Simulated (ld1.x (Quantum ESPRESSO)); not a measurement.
# A PAW potential for erbium, from input to tests, part 2 of 2

Aim: build the potential from the settings below, then test how well it stands in for the atom: other configurations, scattering, ghost states and the plane-wave cutoff that it needs.

ld1.x (Quantum ESPRESSO) 7.5; PBEsol, scalar-relativistic. Earlier steps stand in the parts before.

### 3 Configuration tests

The input, Er.test.in:

```
 &input
   title='Er', zed=68., rel=1, dft='PBESOL', iswitch=2,
   config='[Xe] 4f12 5d0 6s2 6p0'
 /
 &test
   file_pseudo='Er.UPF', nconf=8,
   configts(1)='4f12 5s2 5p6 5d0 6s2 6p0',
   configts(2)='4f12 5s2 5p6 5d0 6s1 6p0',
   configts(3)='4f12 5s2 5p6 5d0 6s0 6p0',
   configts(4)='4f11 5s2 5p6 5d0 6s0 6p0',
   configts(5)='4f12 5s1 5p6 5d0 6s2 6p0',
   configts(6)='4f12 5s2 5p6 5d0 6s0 6p1',
   configts(7)='4f12 5s2 5p5 5d0 6s2 6p0',
   configts(8)='4f12 5s2 5p6 5d0.5 6s1.5 6p0'
 /
```

The run is started by

```bash
$ ld1.x < Er.test.in > Er.test.out
```

Er.test.out, the pseudopotential blocks, each with the warnings that came before it:

```text
     ---------------------- Testing the pseudopotential ----------------------

     Er
     scalar relativistic calculation

     atomic number is 68.00   valence charge is 22.00
     dft =SLA  PW   PSX  PSC   lsd =0 sic =0 latt =0  beta=0.20 tr2=1.0E-14
     mesh =1267 r(mesh) = 100.03222 xmin = -7.00 dx = 0.01250

     n l     nl             e AE (Ry)        e PS (Ry)    De AE-PS (Ry)
     4 3     4F   1(12.00)       -0.23379       -0.23401        0.00022
     1 0     5S   1( 2.00)       -3.81490       -3.81507        0.00017
     2 1     5P   1( 6.00)       -1.94151       -1.94167        0.00016
     3 2     5D   1( 0.00)       -0.06835       -0.06843        0.00009
     2 0     6S   1( 2.00)       -0.28286       -0.28292        0.00006
     3 1     6P   1( 0.00)       -0.08180       -0.08185        0.00004

     eps = 4.1E-15  iter = 11

     Etot =  -26164.364000 Ry,  -13082.182000 Ha, -355984.307337 eV
     Etotps =  -877.706190 Ry,    -438.853095 Ha,  -11941.801073 eV

     Ekin =     716.909130 Ry,     358.454565 Ha,    9754.045618 eV
     Encl =   -1421.122791 Ry,    -710.561396 Ha,  -19335.360591 eV
     Ehrt =     373.366884 Ry,     186.683442 Ha,    5079.915248 eV
     Ecxc =    -546.859412 Ry,    -273.429706 Ha,   -7440.401347 eV
     (Ecc =     -55.902451 Ry,     -27.951225 Ha,    -760.591587 eV)

     ---------------------- End of pseudopotential test ----------------------

     ---------------------- Testing the pseudopotential ----------------------

     Er
     [...]
     n l     nl             e AE (Ry)        e PS (Ry)    De AE-PS (Ry)
     4 3     4F   1(12.00)       -0.71843       -0.71825       -0.00019
     1 0     5S   1( 2.00)       -4.30514       -4.30533        0.00019
     2 1     5P   1( 6.00)       -2.43066       -2.43083        0.00018
     3 2     5D   1( 0.00)       -0.49095       -0.49049       -0.00046
     2 0     6S   1( 1.00)       -0.66483       -0.66485        0.00003
     3 1     6P   1( 0.00)       -0.39962       -0.39963        0.00001

     eps = 6.7E-15  iter = 16

     Etot =  -26163.893940 Ry,  -13081.946970 Ha, -355977.911851 eV
     Etotps =  -877.235890 Ry,    -438.617945 Ha,  -11935.402314 eV
     dEtot_ae =       0.470060 Ry
     dEtot_ps =       0.470300 Ry,   Delta E=      -0.000241 Ry

     [...]
     ---------------------- End of pseudopotential test ----------------------

     ---------------------- Testing the pseudopotential ----------------------

     Er
     [...]
     n l     nl             e AE (Ry)        e PS (Ry)    De AE-PS (Ry)
     4 3     4F   1(12.00)       -1.28364       -1.28315       -0.00049
     1 0     5S   1( 2.00)       -4.87784       -4.87819        0.00035
     2 1     5P   1( 6.00)       -2.99913       -2.99951        0.00038
     3 2     5D   1( 0.00)       -0.98540       -0.98358       -0.00182
     2 0     6S   1( 0.00)       -1.07996       -1.08007        0.00010
     3 1     6P   1( 0.00)       -0.74469       -0.74471        0.00001

     eps = 1.9E-16  iter = 13

     Etot =  -26163.023845 Ry,  -13081.511923 Ha, -355966.073611 eV
     Etotps =  -876.365391 Ry,    -438.182695 Ha,  -11923.558569 eV
     dEtot_ae =       1.340154 Ry
     dEtot_ps =       1.340799 Ry,   Delta E=      -0.000645 Ry

     [...]
     ---------------------- End of pseudopotential test ----------------------

     Warning: n=1, l=0 expected 0 nodes, found 1
     Warning: n=4, l=3 expected 0 nodes, found 1
     ---------------------- Testing the pseudopotential ----------------------

     Er
     [...]
     n l     nl             e AE (Ry)        e PS (Ry)    De AE-PS (Ry)
     4 3     4F   1(11.00)       -2.60851       -2.60590       -0.00261
     1 0     5S   1( 2.00)       -6.03056       -6.02682       -0.00375
     2 1     5P   1( 6.00)       -4.07338       -4.06995       -0.00343
     3 2     5D   1( 0.00)       -1.83264       -1.85803        0.02539  !
     2 0     6S   1( 0.00)       -1.72526       -1.72763        0.00238
     3 1     6P   1( 0.00)       -1.29038       -1.29138        0.00101

     eps = 5.6E-15  iter = 15

     Etot =  -26161.094092 Ry,  -13080.547046 Ha, -355939.817974 eV
     Etotps =  -874.439242 Ry,    -437.219621 Ha,  -11897.351985 eV
     dEtot_ae =       3.269908 Ry
     dEtot_ps =       3.266948 Ry,   Delta E=       0.002960 Ry

     [...]
     ---------------------- End of pseudopotential test ----------------------

     ---------------------- Testing the pseudopotential ----------------------

     Er
     [...]
     n l     nl             e AE (Ry)        e PS (Ry)    De AE-PS (Ry)
     4 3     4F   1(12.00)       -1.16924       -1.16613       -0.00311
     1 0     5S   1( 1.00)       -4.73226       -4.73204       -0.00022
     2 1     5P   1( 6.00)       -2.80951       -2.81000        0.00049
     3 2     5D   1( 0.00)       -0.70755       -0.69466       -0.01288  !
     2 0     6S   1( 2.00)       -0.78911       -0.78926        0.00016
     3 1     6P   1( 0.00)       -0.47605       -0.47550       -0.00055

     eps = 8.1E-15  iter = 17

     Etot =  -26160.106406 Ry,  -13080.053203 Ha, -355926.379828 eV
     Etotps =  -873.445293 Ry,    -436.722647 Ha,  -11883.828623 eV
     dEtot_ae =       4.257593 Ry
     dEtot_ps =       4.260896 Ry,   Delta E=      -0.003303 Ry

     [...]
     ---------------------- End of pseudopotential test ----------------------

     ---------------------- Testing the pseudopotential ----------------------

     Er
     [...]
     n l     nl             e AE (Ry)        e PS (Ry)    De AE-PS (Ry)
     4 3     4F   1(12.00)       -0.82317       -0.82252       -0.00065
     1 0     5S   1( 2.00)       -4.41428       -4.41490        0.00063
     2 1     5P   1( 6.00)       -2.53760       -2.53808        0.00048
     3 2     5D   1( 0.00)       -0.56780       -0.56765       -0.00015
     2 0     6S   1( 0.00)       -0.72146       -0.72156        0.00010
     3 1     6P   1( 1.00)       -0.45611       -0.45616        0.00005

     eps = 6.2E-15  iter = 13

     Etot =  -26163.628863 Ry,  -13081.814432 Ha, -355974.305299 eV
     Etotps =  -876.970692 Ry,    -438.485346 Ha,  -11931.794117 eV
     dEtot_ae =       0.735136 Ry
     dEtot_ps =       0.735498 Ry,   Delta E=      -0.000361 Ry

     [...]
     ---------------------- End of pseudopotential test ----------------------

     ---------------------- Testing the pseudopotential ----------------------

     Er
     [...]
     n l     nl             e AE (Ry)        e PS (Ry)    De AE-PS (Ry)
     4 3     4F   1(12.00)       -1.09850       -1.09518       -0.00332
     1 0     5S   1( 2.00)       -4.67965       -4.68002        0.00037
     2 1     5P   1( 5.00)       -2.76797       -2.76870        0.00073
     3 2     5D   1( 0.00)       -0.69174       -0.68419       -0.00755  !
     2 0     6S   1( 2.00)       -0.78574       -0.78583        0.00009
     3 1     6P   1( 0.00)       -0.47512       -0.47484       -0.00029

     eps = 1.9E-15  iter = 20

     Etot =  -26162.022925 Ry,  -13081.011463 Ha, -355952.455396 eV
     Etotps =  -875.361937 Ry,    -437.680968 Ha,  -11909.905880 eV
     dEtot_ae =       2.341075 Ry
     dEtot_ps =       2.344253 Ry,   Delta E=      -0.003179 Ry

     [...]
     ---------------------- End of pseudopotential test ----------------------

     ---------------------- Testing the pseudopotential ----------------------

     Er
     [...]
     n l     nl             e AE (Ry)        e PS (Ry)    De AE-PS (Ry)
     4 3     4F   1(12.00)       -0.21038       -0.19957       -0.01081  !
     1 0     5S   1( 2.00)       -3.78849       -3.78516       -0.00333
     2 1     5P   1( 6.00)       -1.91741       -1.91267       -0.00474
     3 2     5D   1( 0.50)       -0.05996       -0.06724        0.00728  !
     2 0     6S   1( 1.50)       -0.27735       -0.27432       -0.00302
     3 1     6P   1( 0.00)       -0.08263       -0.08064       -0.00198

     eps = 5.0E-15  iter = 23

     Etot =  -26164.256023 Ry,  -13082.128012 Ha, -355982.838245 eV
     Etotps =  -877.600777 Ry,    -438.800389 Ha,  -11940.366859 eV
     dEtot_ae =       0.107976 Ry
     dEtot_ps =       0.105413 Ry,   Delta E=       0.002564 Ry

     [...]
     ---------------------- End of pseudopotential test ----------------------
```

The tests as a table, with energies relative to 4f12 5s2 5p6 5d0 6s2 6p0. A star marks tests that logged a warning.

```csv
valence configuration,charge,ΔE all-electron (eV),error AE − PS (meV)
4f12 5s2 5p6 5d0 6s1 6p0,+1,6.395,-3.3
4f12 5s2 5p6 5d0 6s0 6p0,+2,18.234,-8.8
4f11 5s2 5p6 5d0 6s0 6p0 *,+3,44.489,+40
4f12 5s1 5p6 5d0 6s2 6p0,+1,57.928,-45
4f12 5s2 5p6 5d0 6s0 6p1,+1,10.002,-4.9
4f12 5s2 5p5 5d0 6s2 6p0,+1,31.852,-43
4f12 5s2 5p6 5d0.5 6s1.5 6p0,0,1.469,+35
```

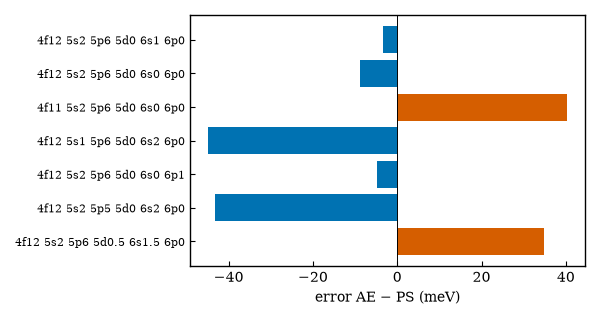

Error of the potential in each test configuration.

### 4 Does it scatter like the atom?

Taken from the files of the generation run. The phase is arctan(r·u′/u) with u = r·R, unwrapped, with energies in Ry. A pole is an energy at which the radial function vanishes at the test radius. The pseudo phase is shifted by a multiple of π to meet the all-electron one at the reference energy. Levels narrower than the energy grid can be missing from the poles. Left out: p, where the overlap operator is not positive , so their phases aren't trusted. The last column is the largest difference on the grid between −1 and +1 Ry.

| channel | radius (bohr) | reference (Ry) | poles AE | poles PS | window around the reference with phases within 0.05 rad (Ry) | largest difference near zero (rad) |
| --- | --- | --- | --- | --- | --- | --- |
| s | 3.04 | -0.28 | -3.79, 1.91 | -3.79, 1.89 | below 3.8 | 0.001 |
| d | 3.04 | -0.07 | 0.63 | 0.62 | below 2.3 | 0.004 |
| f | 3.04 | -0.23 | -0.21, 3.33 | -0.21, 3.33 | the whole range | 0.002 |

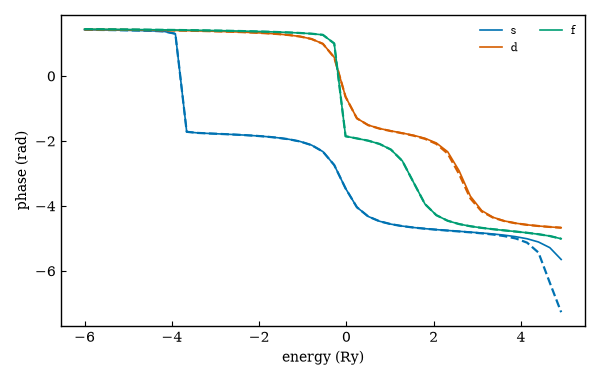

Phases by channel: all-electron solid, pseudo dashed.

### 5 Plane-wave convergence, by spherical Bessel functions

This step uses the generator's waves and projectors in a separate script. Basis: spherical Bessel functions vanishing at 20 bohr, q² up to the cutoff; potential fixed at the reference.

No cutoffs are read. The overlap operator is not positive in p (lowest eigenvalue -0.013), so the test is not defined there. The ghost test is not conclusive.

### 6 What came out

The summary covers parts 1 to 2.

```
                                                quantity                                  value
                                                 cutoffs                         not determined
                                            bound ghosts                         not determined
                            largest test error (AE − PS)  -45 meV, for 4f12 5s1 5p6 5d0 6s2 6p0
largest phase difference near zero energy, channels read                              0.004 rad
         lowest eigenvalue of the overlap (Bessel basis)                             -0.013 (p)
               density cutoff estimated by the generator                                 538 Ry
```

The overlap operator is not positive definite in p, so a plane-wave run would break down once the basis is large enough. The worst unpolarised test, 4f12 5s1 5p6 5d0 6s2 6p0, is off by 45 meV on 57.9 eV; by total energies transferability rates as fair. That test lies far up in energy; among those under 40 eV, nearer to bonding, the largest error is 43 meV. No cutoffs are read. Ghosts could not be judged. Near zero energy the phases of the channels with partial waves that could be evaluated agree within 0.004 rad. These are tests on the free atom; a crystal test is still owed.

The calculation behind this took 2.7 s of wall time on one thread of Arm Neoverse V2. The machine was shared, so the time is rough.
